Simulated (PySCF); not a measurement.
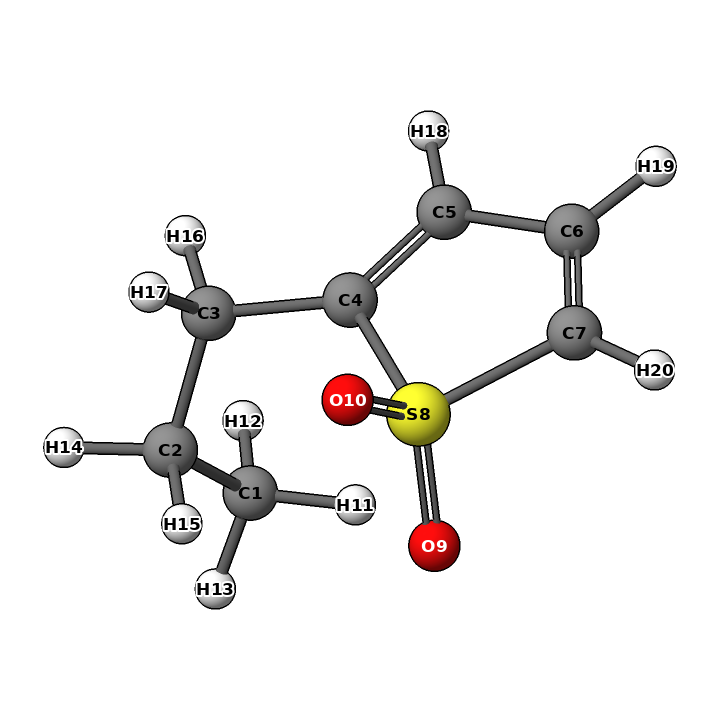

The questions are on isotropic NMR shieldings of the O atoms. The computed structure is the end point of a PBE0-D3(BJ)/def2-SVP optimisation. No frequency run is at hand to confirm it as a minimum. Method: GIAO ωB97X-D/pcSseg-1 NMR shielding, non-relativistic, gas phase (PySCF 2.14.0).

List the isotropic NMR shieldings of the O atoms.

```tsv
atom	σ (ppm)
O9	148.4
O10	155.9
```

Time and hardware: the wB97X-D/pcSseg-1 NMR shielding run behind this (20 atoms in its input) took 60 s (wall time) on one thread (processor not recorded).
